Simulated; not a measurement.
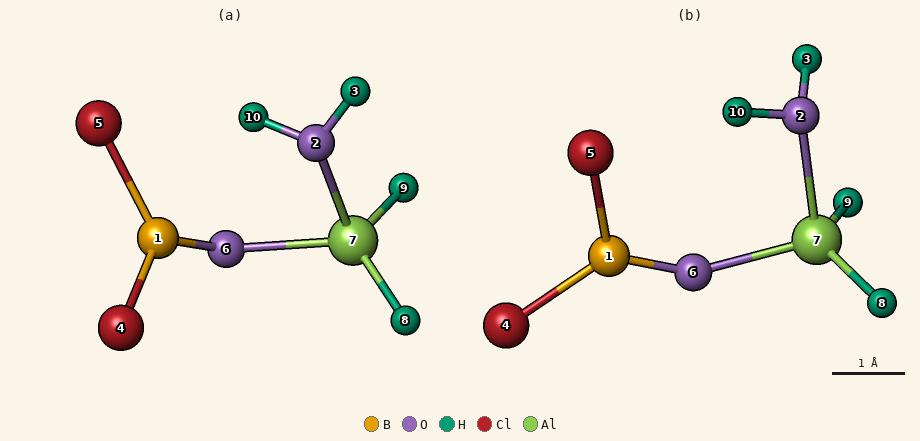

The structure of AlBH₄O₂Cl₂ before (left) and after (right) a relaxation, at one scale.

A ball-and-stick model, seen at a tilt.

The run was meant to prepare an end point of a later path (reaction) calculation, from a guessed geometry; whether the relaxed structure still is that end point isn't judged here.

Level of theory: RKS PBE0/def2-SVP. Set-up: no spin polarisation; force threshold 0.03 eV/Å; at most 50 steps.

Describe what moved and what it gained.

After 17 accepted moves (18 points after the start) the energy has fallen by 52.8 kJ/mol. The largest force component goes from 1.6 to 0.026 eV/Å. The line search rejected the trial step at point 17 of the run, counted from 0. The largest move after the best rigid fit is that of Cl4, 1.72 Å. By element the largest moves are Cl 1.72 Å, H 1.18 Å, O 0.59 Å, B 0.28 Å, Al 0.23 Å. Some distances before and after: B1–O6 1.343 → 1.298 Å, B1–Cl5 1.807 → 1.832 Å, O2–H10 0.992 → 0.986 Å, Al7–H9 1.584 → 1.590 Å. Bond angles that change, for instance: B1–O6–Al7 129.4° → 148.3°, O2–Al7–O6 81.3° → 95.0°, H3–O2–Al7 127.1° → 115.8°. Among other motions, groups turn about B1–O6 by about 95°, O2–Al7 by about 45°, O6–Al7 by about 25°.

Time and hardware: the PBE0/def2-SVP relaxation behind this (10 atoms in its input) took 19 s (wall time) on 4 threads of AMD EPYC 9R45 (Zen 5), with a peak memory of 0.3 GiB. Command: `dft run input.yaml --threads 4 --pin off --max-ram 5120MiB --backend cpu --events-out ev --progress --plain --runs-dir out`. The host was shared, so the time is rough. The program was a development build.
